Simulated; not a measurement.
Single-point calculation of Sr8Ti8O23 (charge +2)

- system: Sr8Ti8O23 (defect cell, 39 atoms in the cell, total charge +2)
- method: DFT, HSE06, PAW, plane waves (unnamed code)

Figures and captions count atoms from 1; the log counts them from 0 in places.

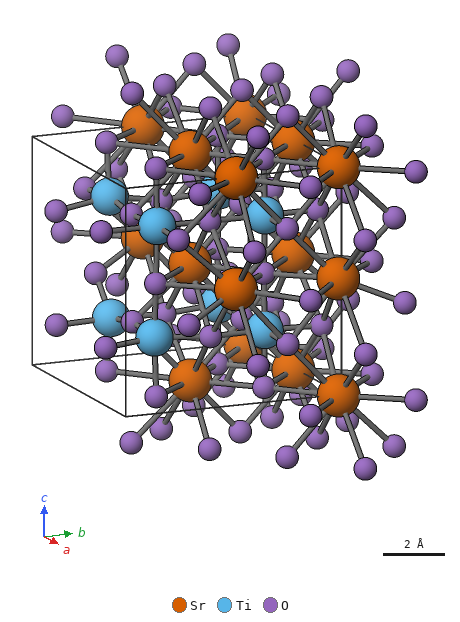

The input geometry (ball-and-stick view of the cell of the calculation, seen slightly off an axis; bonded neighbours outside the cell are drawn too). An atom can appear more than once, as a periodic image.

**Input**
```yaml
crystal:
  lattice:
    - [7.782821, 0.000000, 0.000000]
    - [0.000000, 7.782821, 0.000000]
    - [0.000000, 0.000000, 7.782821]
  atoms:
    - { symbol: Sr, position: [0.995956, 0.988857, 0.994929] }
    - { symbol: Sr, position: [0.993192, 0.988144, 0.506564] }
    - { symbol: Sr, position: [0.997587, 0.514562, 0.994049] }
    - { symbol: Sr, position: [0.994986, 0.513888, 0.506465] }
    - { symbol: Sr, position: [0.507303, 0.990615, 0.997105] }
    - { symbol: Sr, position: [0.507856, 0.989531, 0.507073] }
    - { symbol: Sr, position: [0.507477, 0.513250, 0.996926] }
    - { symbol: Sr, position: [0.506764, 0.512589, 0.507576] }
    - { symbol: Ti, position: [0.259371, 0.253366, 0.240030] }
    - { symbol: Ti, position: [0.244310, 0.252662, 0.767807] }
    - { symbol: Ti, position: [0.253792, 0.753291, 0.250355] }
    - { symbol: Ti, position: [0.252448, 0.754748, 0.747845] }
    - { symbol: Ti, position: [0.731960, 0.249774, 0.261799] }
    - { symbol: Ti, position: [0.753163, 0.252716, 0.754564] }
    - { symbol: Ti, position: [0.755675, 0.749578, 0.251218] }
    - { symbol: Ti, position: [0.751828, 0.752685, 0.751957] }
    - { symbol: O, position: [0.221607, 0.249285, 0.000441] }
    - { symbol: O, position: [0.251250, 0.748663, 0.988419] }
    - { symbol: O, position: [0.253528, 0.748557, 0.492409] }
    - { symbol: O, position: [0.751481, 0.249412, 0.007356] }
    - { symbol: O, position: [0.750286, 0.248525, 0.502269] }
    - { symbol: O, position: [0.750490, 0.748765, 0.999158] }
    - { symbol: O, position: [0.748179, 0.749600, 0.498256] }
    - { symbol: O, position: [0.100554, 0.250284, 0.398892] }
    - { symbol: O, position: [0.995470, 0.246284, 0.748172] }
    - { symbol: O, position: [0.005239, 0.749113, 0.244424] }
    - { symbol: O, position: [0.998800, 0.748935, 0.749149] }
    - { symbol: O, position: [0.498258, 0.248265, 0.277443] }
    - { symbol: O, position: [0.488833, 0.247440, 0.745619] }
    - { symbol: O, position: [0.509462, 0.751577, 0.244868] }
    - { symbol: O, position: [0.498505, 0.747961, 0.747404] }
    - { symbol: O, position: [0.261036, 0.999824, 0.233575] }
    - { symbol: O, position: [0.246608, 0.004023, 0.729229] }
    - { symbol: O, position: [0.264678, 0.499261, 0.234621] }
    - { symbol: O, position: [0.245179, 0.491555, 0.728060] }
    - { symbol: O, position: [0.771426, 0.006664, 0.249835] }
    - { symbol: O, position: [0.745046, 0.997645, 0.751750] }
    - { symbol: O, position: [0.767854, 0.493476, 0.250324] }
    - { symbol: O, position: [0.746002, 0.499185, 0.751091] }
  symmetry: { detect: false }
kpoints:
  mp_grid: { grid: [1, 1, 1], shift: [0.25, 0.25, 0.25] }
hamiltonian:
  xc: hse06
total_charge: 2
scf:
  occupations: { method: fermi_dirac, width: 0.01 }
output:
  forces: true
  eigenvalues: true
  populations: true
  charged_corrections: { epsilon: 300 }
  eigenstates: { kpoints: [[0.25, 0.25, 0.25]], e_range: [-6.0, 6.0], localisation: true }
  write_density: true
  write_potential: true
  elf: true
  volumetric_format: npy
```

Launched with:
```bash
dft run in.yaml --threads 4 --pin off --max-ram 42750MiB --runs-dir r --events-out ev --progress --plain --backend cuda --devices 0, --max-vram 37GiB
```

**Output**
```
Pseudopotentials: kind: paw
Functional definition: HSE06
  parameter a = 0.25
  parameter omega = 0.11/bohr
  exchange = pbe_x - a*pbe_x_sr(omega) + a*exact_x_sr(omega)
  correlation = pbe_c
Crystal: 39 atoms, lattice volume = 471.423 Å³
Basis set: ecut = 420 eV, 9171 PW (Γ), exchange–correlation on 108×108×108 points (8 copies of the dense FFT grid, shifted against one another)
Bands: 195, of which v1, the nominal top of the filled ones, is band 156 counted from 1 (155 counted from 0)
Symmetry: 1 space group operations
k-points: 1
Non-local potential: Sr, projectors of the file, l = 0: 3, l = 1: 2, l = 2: 2
Non-local potential: Ti, projectors of the file, l = 0: 3, l = 1: 2, l = 2: 3, l = 3: 1
Non-local potential: O, projectors of the file, l = 0: 2, l = 1: 2, l = 2: 1
PAW form: soft (Blöchl's): semilocal exchange-correlation on the pseudo side does not see the compensation charge
PAW frozen core: Sr, regenerated for the run's functional, and the local potential with it (the file was generated under x = pbe(κ = 0.804, μ = 0.2195149727645171), c = pbe(β = 0.06672455060314922))
PAW frozen core: Ti, regenerated for the run's functional, and the local potential with it (the file was generated under x = pbe(κ = 0.804, μ = 0.2195149727645171), c = pbe(β = 0.06672455060314922))
PAW frozen core: O, regenerated for the run's functional, and the local potential with it (the file was generated under x = pbe(κ = 0.804, μ = 0.2195149727645171), c = pbe(β = 0.06672455060314922))
PAW one-centre angular grid: Sr, 110 points (default); XC on 64 Gauss nodes
PAW one-centre angular grid: Ti, 590 points (default); XC on 64 Gauss nodes
PAW one-centre angular grid: O, 110 points (default); XC on 96 Gauss nodes
Initial density: superposition of atomic densities (neutral atoms scaled as one to the charged cell's electrons: chi_scale 0, normalization atom), corrected by the library's trained network
Initial wavefunctions: pseudopotential atomic-orbital guess
Functional: x = pbe(κ = 0.804, μ = 0.2195149727645171), c = pbe(β = 0.06672455060314922), warm-up for x = pbe(κ = 0.804, μ = 0.2195149727645171) + 0.25 (exact − pbe) at short range (hse, ω = 0.20786987370883472 Å⁻¹), c = pbe(β = 0.06672455060314922); HSE06 as pw.x's `hse` composes it (authors' and Libxc's form: `xc: wpbeh`)
SCF iter   1: F=—  HF=-61489.559626 eV  |F-HF|=—  |Δ(HF+E_count)|=         —  Δρ=1.11e-2  dr2=4.93e-1  ethr=1.77e-3  ⟨swp⟩=13.0  Hψ=884  notcnv=0
preconditioner: auto → none  [insulator: Δε(μ)=2.688 eV  Ē_g=12.040 eV  σ=0.010 eV  W_gap=1.00  n_scr=122 (ndim 8)  ℏωp=26.0 eV  f_vac=0.003  D(μ)=0.00/eV (n_scr^D=0)]
iter 2 solved again at ethr=1.22e-5 eV; its pass at ethr=1.58e-4 eV (dr2=3.80e-2 eV) is discarded
SCF iter   2: F=—  HF=-61489.440652 eV  |F-HF|=—  |Δ(HF+E_count)|=   1.19e-1  Δρ=3.27e-3  dr2=3.87e-2  ethr=1.22e-5  ⟨swp⟩=3.0  Hψ=988  notcnv=0
SCF iter   3: F=—  HF=-61489.438945 eV  |F-HF|=—  |Δ(HF+E_count)|=   1.71e-3  Δρ=1.31e-3  dr2=5.27e-3  ethr=1.22e-5  ⟨swp⟩=6.0  Hψ=502  notcnv=0
SCF iter   4: F=-61489.441227 eV  HF=-61489.441132 eV  |F-HF|=9.50e-5  |Δ(HF+E_count)|=   2.19e-3  Δρ=2.21e-4  dr2=1.30e-4  ethr=1.69e-6  ⟨swp⟩=8.0  Hψ=521  notcnv=0
SCF 1 stopped early in 4 iterations: F = -61489.441227 eV  dr2 = 1.30e-4
  greatest PAW one-centre occupation: 0.999 electrons in one spin orbital (limit 2), on the Ti atom at site 15 (counted from 0), in its partial waves of l = 0
Initial density: handed on by an earlier stage of this run
Initial wavefunctions: those handed on with the density
Functional: x = pbe(κ = 0.804, μ = 0.2195149727645171) + 0.25 (exact − pbe) at short range (hse, ω = 0.20786987370883472 Å⁻¹), c = pbe(β = 0.06672455060314922); HSE06 as pw.x's `hse` composes it (authors' and Libxc's form: `xc: wpbeh`)
Exchange kernel: α = 0.2500, screened, ω = 0.2079 Å⁻¹, Wigner–Seitz truncation, v(0) = 760.8953 eV·Å³, q-mesh 1×1×1, nearest image of the exchange supercell L = 7.78 Å, pair-density grid 40×40×40, without the augmentation charges, whose exchange is taken in its separable form (sized by the pseudopotential files, 54×54×54 at the most)
Frozen-core exchange: fock
SCF iter   1: F=—  HF=-61504.650214 eV  |F-HF|=—  |Δ(HF+E_count)|=         —  Δρ=2.69e-2  dr2=5.08e0  ethr=4.16e-7  ⟨swp⟩=15.0  Hψ=1188  notcnv=0
preconditioner: auto → none  [insulator: Δε(μ)=5.104 eV  Ē_g=14.953 eV  σ=0.010 eV  W_gap=1.00  n_scr=122 (ndim 8)  ℏωp=26.0 eV  f_vac=0.008  D(μ)=0.00/eV (n_scr^D=0)]
SCF iter   2: F=—  HF=-61504.187394 eV  |F-HF|=—  |Δ(HF+E_count)|=   4.63e-1  Δρ=2.90e-2  dr2=4.26e0  ethr=4.16e-7  ⟨swp⟩=12.0  Hψ=1195  notcnv=0
SCF iter   3: F=—  HF=-61503.336446 eV  |F-HF|=—  |Δ(HF+E_count)|=   8.51e-1  Δρ=4.15e-3  dr2=1.06e-1  ethr=4.16e-7  ⟨swp⟩=10.0  Hψ=1006  notcnv=0  defer=1
SCF iter   4: F=—  HF=-61503.534065 eV  |F-HF|=—  |Δ(HF+E_count)|=   1.98e-1  Δρ=3.36e-3  dr2=7.20e-2  ethr=4.16e-7  ⟨swp⟩=6.0  Hψ=881  notcnv=0
SCF iter   5: F=—  HF=-61503.517555 eV  |F-HF|=—  |Δ(HF+E_count)|=   1.65e-2  Δρ=1.22e-3  dr2=6.82e-3  ethr=4.16e-7  ⟨swp⟩=6.0  Hψ=765  notcnv=0
SCF iter   6: F=—  HF=-61503.519003 eV  |F-HF|=—  |Δ(HF+E_count)|=   1.45e-3  Δρ=7.99e-4  dr2=1.70e-3  ethr=4.16e-7  ⟨swp⟩=5.0  Hψ=664  notcnv=0
SCF iter   7: F=—  HF=-61503.518619 eV  |F-HF|=—  |Δ(HF+E_count)|=   3.84e-4  Δρ=3.09e-4  dr2=3.61e-4  ethr=4.16e-7  ⟨swp⟩=4.0  Hψ=434  notcnv=0
SCF iter   8: F=—  HF=-61503.518563 eV  |F-HF|=—  |Δ(HF+E_count)|=   5.59e-5  Δρ=6.24e-5  dr2=9.78e-5  ethr=9.70e-8  ⟨swp⟩=3.0  Hψ=385  notcnv=0
SCF iter   9: F=—  HF=-61503.518972 eV  |F-HF|=—  |Δ(HF+E_count)|=   4.09e-4  Δρ=2.14e-4  dr2=2.76e-4  ethr=6.31e-9  ⟨swp⟩=5.0  Hψ=619  notcnv=0
SCF iter  10: F=-61503.518909 eV  HF=-61503.518913 eV  |F-HF|=3.80e-6  |Δ(HF+E_count)|=   5.94e-5  Δρ=4.13e-5  dr2=1.01e-5  ethr=6.31e-9  ⟨swp⟩=4.0  Hψ=538  notcnv=0
SCF 2 stopped early in 10 iterations: F = -61503.518909 eV  dr2 = 1.01e-5
  Residual-converged pass: ⟨swp⟩=4.0  Hψ=543  notcnv=0  max |occ|·‖R‖ = 6.1e-6 eV (tolerance 6.7e-6 eV)  dr2=1.01e-5  dr2_onsite=8.92e-7  max |Δocc| = 0.0e0
  greatest PAW one-centre occupation: 1.000 electrons in one spin orbital (limit 2), on the Ti atom at site 15 (counted from 0), in its partial waves of l = 0
hybrid outer 1: dexx = +2.264e-1 eV, tail = 3.03e-4 eV
SCF iter   1: F=—  HF=-61503.514209 eV  |F-HF|=—  |Δ(HF+E_count)|=         —  Δρ=6.12e-5  dr2=1.08e-5  ethr=4.86e-7  ⟨swp⟩=6.0  Hψ=456  notcnv=0
preconditioner: auto → none  [insulator: Δε(μ)=4.313 eV  Ē_g=14.300 eV  σ=0.010 eV  W_gap=1.00  n_scr=122 (ndim 8)  ℏωp=26.0 eV  f_vac=0.011  D(μ)=0.00/eV (n_scr^D=0)]
SCF iter   2: F=—  HF=-61503.514216 eV  |F-HF|=—  |Δ(HF+E_count)|=   6.30e-6  Δρ=3.14e-5  dr2=4.71e-6  ethr=3.08e-9  ⟨swp⟩=5.0  Hψ=428  notcnv=0
SCF iter   3: F=—  HF=-61503.514215 eV  |F-HF|=—  |Δ(HF+E_count)|=   7.55e-7  Δρ=1.27e-5  dr2=4.12e-7  ethr=1.38e-9  ⟨swp⟩=5.0  Hψ=372  notcnv=0
SCF iter   4: F=—  HF=-61503.514215 eV  |F-HF|=—  |Δ(HF+E_count)|=   3.72e-7  Δρ=1.00e-5  dr2=5.28e-7  ethr=1.22e-10  ⟨swp⟩=6.0  Hψ=583  notcnv=0
SCF iter   5: F=—  HF=-61503.514215 eV  |F-HF|=—  |Δ(HF+E_count)|=   7.46e-8  Δρ=1.16e-5  dr2=8.28e-7  ethr=1.22e-10  ⟨swp⟩=4.0  Hψ=516  notcnv=0
SCF iter   6: F=—  HF=-61503.514215 eV  |F-HF|=—  |Δ(HF+E_count)|=   1.63e-7  Δρ=5.11e-6  dr2=1.56e-7  ethr=1.22e-10  ⟨swp⟩=3.0  Hψ=370  notcnv=0
SCF iter   7: F=-61503.514215 eV  HF=-61503.514215 eV  |F-HF|=5.12e-9  |Δ(HF+E_count)|=   3.13e-8  Δρ=9.58e-7  dr2=7.05e-9  ethr=4.69e-11  ⟨swp⟩=3.0  Hψ=405  notcnv=0
SCF 3 converged in 7 iterations: F = -61503.514215 eV  dr2 = 7.05e-9
  Residual-converged pass: ⟨swp⟩=4.0  Hψ=442  notcnv=0  max |occ|·‖R‖ = 1.7e-6 eV (tolerance 2.0e-6 eV)  dr2=6.83e-9  dr2_onsite=2.90e-10  max |Δocc| = 0.0e0
```

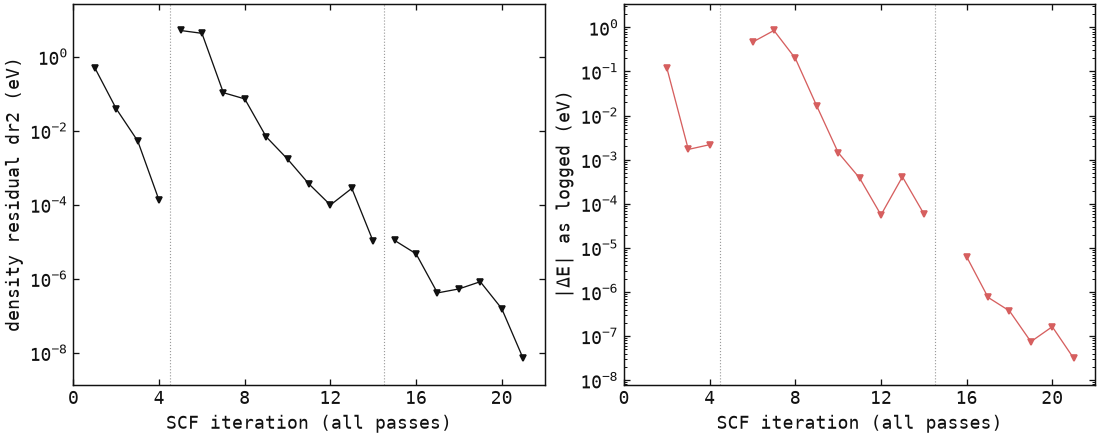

Convergence of the self-consistent field: density residual dr2 and size of the energy change against the SCF iteration. The run starts with a semilocal functional; after that each stretch between dotted lines is one SCF of the hybrid functional between two exact rebuilds of the exchange operator by the outer loop. Early passes are stopped at a loose threshold. The passes take 4, 10 and 7 iterations.

```
hybrid outer 2: dexx = +7.750e-6 eV, tail = 6.71e-8 eV, Δε = 2.18e-3 eV (about 3.46e-5 eV left of the loop's levels), ΔF = 1.05e-2 eV/Å (tail 8.98e-4)
NSCF: frozen V_eff on 1 k-points
hybrid SCF converged: 2 outer / 17 inner (+4 warm-up), last move |dexx| = 7.75e-6 eV, tail = 6.71e-8 eV
Stability not checked: this state was not tested for a lower state beside it, because the functional holds exact exchange (a hybrid, or Hartree-Fock), whose exchange loop this test does not read (fock_operator; see scf.lower_state_search)
Free energy (F): -61503.514215 eV
Harris-Foulkes:  -61503.514215 eV  (|F-HF|=5.12e-9)
Internal energy: -61503.514215 eV  (E = F + TS)
E sigma→0 (E₀):  -61503.514215 eV
Fermi energy:    10.803508 eV
--- Per-component energies (eV) ---
  E_band       = -2347.937230
  E_kinetic    = 8207.951804
  E_local      = -19128.892785  (includes V_loc(G=0)·N_el)
  E_nonlocal   = 2679.075709
  E_hartree    = 6727.561503
  E_xc         = -3113.842668
  E_vxc        = -3557.640511  (∫ρ·V_xc dr)
  E_exx        = -951.670284  (= α·E_x^exact, valence–valence)
  E_paw        = -33377.295266  (= ΣΔE_a)
  E_vpaw       = -2100.272046  (= ΣTr[D̂ρ^β])
  E_aug_tail   = 0.057220  (compensation charges beyond the density's cutoff)
  E_ewald      = -22541.494642
  E_core_change = -4.964803  (= ΣΔE_core)
  E_smearing   = -0.000000  (= −TS)
  E_closure    = -0.000003  (closes the sum)
  E_deformation_potential = 41.227651  (in the stress; not in F)
  Σ components = -61503.514215   (vs F -61503.514215, Δ=0.00e0)
--- Forces (eV/Å), atoms counted from 1 ---
  atom   1  Sr     0.01260464     0.00966659     0.01008205
  atom   2  Sr     0.00982115     0.00555717    -0.01077349
  atom   3  Sr     0.00356668    -0.01943437     0.01460026
  atom   4  Sr    -0.00226827    -0.00759617    -0.01180267
  atom   5  Sr    -0.02380461    -0.00209488     0.00676951
  atom   6  Sr    -0.02227937     0.00643541    -0.02112684
  atom   7  Sr    -0.02621466    -0.01094873     0.00516575
  atom   8  Sr    -0.01995812    -0.01697184    -0.02841077
  atom   9  Ti    -0.17366129     0.00058261     0.16058814
  atom  10  Ti    -0.04697271     0.00645453     0.14431249
  atom  11  Ti    -0.03318909     0.00477779     0.00883996
  atom  12  Ti    -0.02085772    -0.00795966     0.01519368
  atom  13  Ti    -0.16037314     0.00235265     0.08341878
  atom  14  Ti     0.08323649    -0.00275240    -0.06886421
  atom  15  Ti    -0.03261857    -0.00141668     0.00732562
  atom  16  Ti     0.00196113     0.00036102    -0.01523463
  atom  17  O      0.06943132     0.02774093    -0.06195328
  atom  18  O      0.03234086     0.01904517    -0.12602298
  atom  19  O      0.01732921     0.02919959    -0.04938731
  atom  20  O      0.01249633     0.01017664     0.04889425
  atom  21  O     -0.03543984     0.01611847    -0.11860771
  atom  22  O      0.02225313     0.01998278    -0.01691937
  atom  23  O      0.02771838     0.01083264    -0.02572702
  atom  24  O      0.38433519     0.01329598    -0.38596715
  atom  25  O     -0.00782919     0.03184077     0.05628096
  atom  26  O     -0.00513212     0.00093197     0.02289346
  atom  27  O     -0.03253415     0.02333505     0.01696379
  atom  28  O      0.07213203     0.00089081    -0.04846739
  atom  29  O     -0.13695554     0.03308846     0.01802087
  atom  30  O      0.08823250     0.00959433     0.02080001
  atom  31  O     -0.02704812     0.02433540     0.02597384
  atom  32  O     -0.00515788    -0.02449377     0.05585216
  atom  33  O      0.03001443     0.04855259     0.06434344
  atom  34  O     -0.02689972    -0.04522281     0.03335606
  atom  35  O      0.03768131    -0.14190478     0.08120462
  atom  36  O     -0.06219168     0.09294188     0.01349182
  atom  37  O      0.01428784    -0.03175557     0.02683846
  atom  38  O     -0.03560621    -0.09024246     0.01579065
  atom  39  O      0.01756098    -0.04537438     0.03206516
  max |Σ_I F_I| component: 1.99e-4 eV/Å
--- Charged-cell corrections in eV (Makov–Payne, q = +2.000 e, ε = 300.000) ---
  F (periodic)     = -61503.514215  (uncorrected; the corrections below are reported, never added to it)
  E_corr1          = +0.034997  (monopole, q²α_M/2εL)
  F Makov-Payne    = -61503.479218  (F + E_corr1; no measured alignment; for a localised charge, not one spread in a band: unchecked)
--- Band table (eV) ---
  k-point 0: bands = ["-51.8056", "-51.7937", "-51.7565", "-51.7103", "-51.7047", "-51.6608", "-51.5871", "-51.3669", "-26.6356", "-26.6279", "-26.4470", "-26.4425", "-26.4339", "-26.4311", "-26.4285", "-26.4175", "-26.3896", "-26.3830", "-26.3742", "-26.3705", "-26.3492", "-26.3345", "-26.3295", "-26.3275", "-26.3213", "-26.3138", "-26.2486", "-26.2325", "-26.2191", "-26.2090", "-26.1808", "-26.0041", "-25.4772", "-25.4431", "-25.3797", "-25.3685", "-25.3591", "-25.3483", "-24.8338", "-24.8110",
      "-10.3867", "-10.2298", "-10.1627", "-10.0065", "-9.9595", "-9.7135", "-9.5999", "-9.5122", "-9.2624", "-9.2378", "-9.1630", "-9.1430", "-9.1190", "-9.0377", "-9.0118", "-8.9972", "-8.9766", "-8.9433", "-8.9096", "-8.8770", "-8.8313", "-8.7566", "-8.6912", "-6.4091", "-6.3193", "-6.2882", "-6.2376", "-6.2072", "-6.1797", "-6.1565", "-6.1156", "-6.0907", "-6.0776", "-6.0422", "-6.0379", "-6.0089", "-5.9814", "-5.9492", "-5.9273", "-5.8710",
      "-5.8365", "-5.6209", "-5.5685", "-5.5570", "-5.4796", "-5.4395", "-5.1126", "4.1207", "4.2112", "4.2403", "4.2549", "4.2668", "4.3473", "4.4072", "4.4141", "4.4868", "4.5443", "4.5767", "4.6299", "4.6718", "4.6929", "4.7756", "4.7914", "4.9168", "5.0632", "5.1220", "5.3142", "5.3712", "5.3909", "5.4696", "5.5196", "5.5635", "5.6246", "5.6982", "5.7113", "5.7409", "5.7736", "5.8118", "5.8877", "5.9120",
      "5.9567", "6.0479", "6.0692", "6.1790", "6.2274", "6.3925", "6.5278", "6.5460", "6.7420", "6.8387", "7.0233", "7.0604", "7.1469", "7.3470", "7.3808", "7.4217", "7.4876", "7.5161", "7.5543", "7.5759", "7.5946", "7.6152", "7.6529", "7.6817", "7.7561", "7.8126", "7.8702", "7.8907", "7.9959", "8.0344", "8.1322", "8.3495", "8.4660", "8.5169", "8.5511", "8.6469", "12.9602", "13.0342", "13.0720", "13.1208",
      "13.2093", "13.3110", "13.5712", "13.8944", "14.0247", "14.1185", "14.1749", "14.2036", "14.2711", "14.2909", "14.3008", "14.3323", "14.3501", "14.3954", "14.5641", "14.8060", "14.8187", "14.8517", "14.9143", "14.9732", "15.0627", "15.6180", "15.6630", "15.6882", "15.7130", "15.8579", "16.0539", "16.1975", "16.4606", "16.7584", "16.8236", "16.9273", "17.2530", "17.3594", "17.5185"]
--- Löwdin populations: 39 sites ---
  site symbol       q [e]
     0     Sr      8.2521
     1     Sr      8.2551
     2     Sr      8.2535
     3     Sr      8.2548
     4     Sr      8.2510
     5     Sr      8.2533
     6     Sr      8.2512
     7     Sr      8.2523
     8     Ti     10.6306
     9     Ti     10.5971
    10     Ti     10.5765
    11     Ti     10.5911
    12     Ti     10.5989
    13     Ti     10.5715
    14     Ti     10.5856
    15     Ti     10.6094
    16      O      6.8066
    17      O      6.9148
    18      O      6.9021
    19      O      6.9411
    20      O      6.8642
    21      O      6.9329
    22      O      6.9358
    23      O      6.8883
    24      O      6.8607
    25      O      6.9114
    26      O      6.9364
    27      O      6.8066
    28      O      6.9372
    29      O      6.9256
    30      O      6.9326
    31      O      6.9161
    32      O      6.9199
    33      O      6.9168
    34      O      6.9236
    35      O      6.9284
    36      O      6.9236
    37      O      6.9209
    38      O      6.9251
  spilling = 0.007517 (of n_electrons = 312.000000)
```

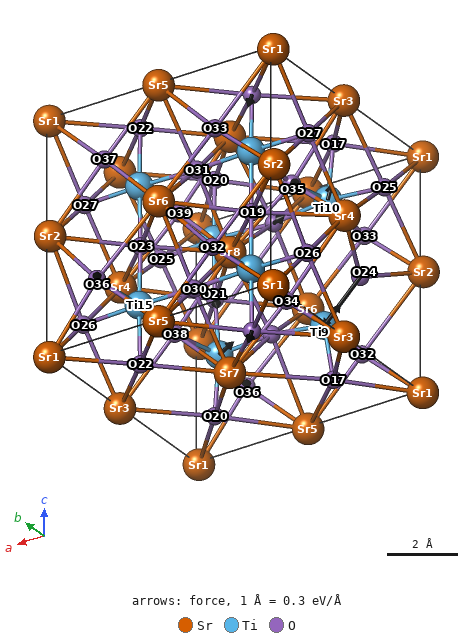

Forces on the atoms as black arrows (ball-and-stick view of the cell of the calculation, seen at an oblique angle; atoms are numbered from 1 in the order of the input); the smallest are left out. The largest act on O24 (0.54 eV/Å); Ti9 (0.24 eV/Å); Ti13 (0.18 eV/Å); O35 (0.17 eV/Å). 

**Results in brief**

- outcome: converged
- electrons treated: 312
- free energy: −61503.5142 eV
- Fermi energy: 10.804 eV
- largest force (length of the vector): 0.545 eV/Å
- hardware: 1 × NVIDIA H100 80GB HBM3, 4 threads of AMD EPYC, 45 GiB of memory available, shared host
- wall time: 9.7 s (CPU time 18 s)
- peak memory: 1.8 GiB

**Notes**

The cell is charged and computed with a neutralising background, so its energy and pressure depend on the cell and aren't those of a real crystal. The k-point mesh is coarse for a cell of this size, so the results may not be converged.
